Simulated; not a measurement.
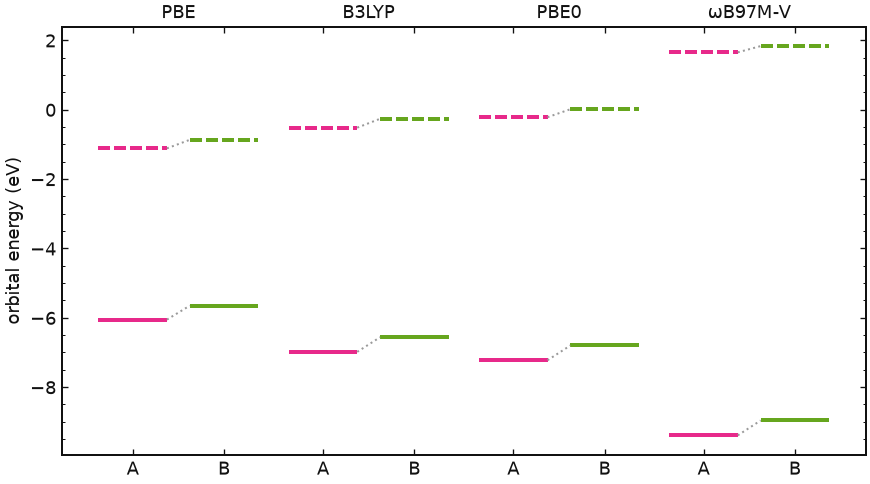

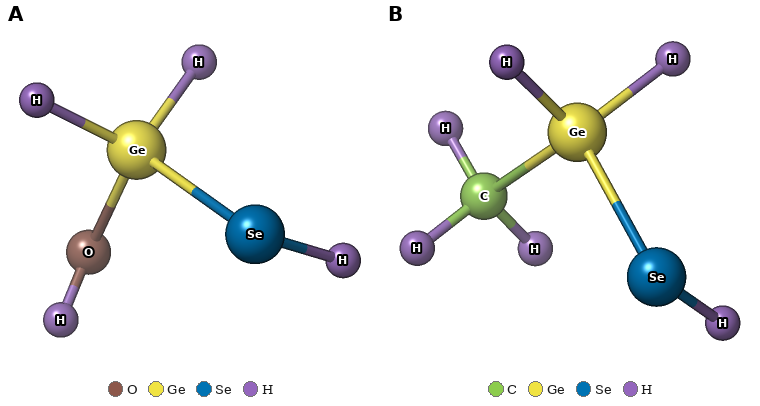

One change: A, GeH₄SeO (SMILES [OH][GeH2][SeH]), becomes B, CH₆GeSe (SMILES [CH3][GeH2][SeH]). OH on Ge is replaced by CH₃. HOMO (solid) and LUMO (dashed) computed in def2-TZVPP at PBE0-D4/def2-TZVP geometries, both minima by their frequencies, gas phase. Empty levels above zero depend strongly on the basis.

> What does the change do to HOMO and LUMO?

PBE: the HOMO rises by 0.40 eV, the LUMO rises by 0.25 eV, and the separation goes from 4.94 to 4.78 eV. B3LYP: the HOMO rises by 0.42 eV, the LUMO rises by 0.26 eV, and the separation goes from 6.47 to 6.30 eV. PBE0: the HOMO rises by 0.43 eV, the LUMO rises by 0.23 eV, and the separation goes from 7.01 to 6.81 eV. ωB97M-V: the HOMO rises by 0.43 eV, the LUMO rises by 0.18 eV, and the separation goes from 11.05 to 10.80 eV.

> Do the functionals agree on the effect?

They agree on the direction for both levels; the HOMO shift lies between 0.40 and 0.43 eV and the LUMO shift between 0.18 and 0.26 eV, while the separations themselves differ by up to 6.1 eV between functionals.
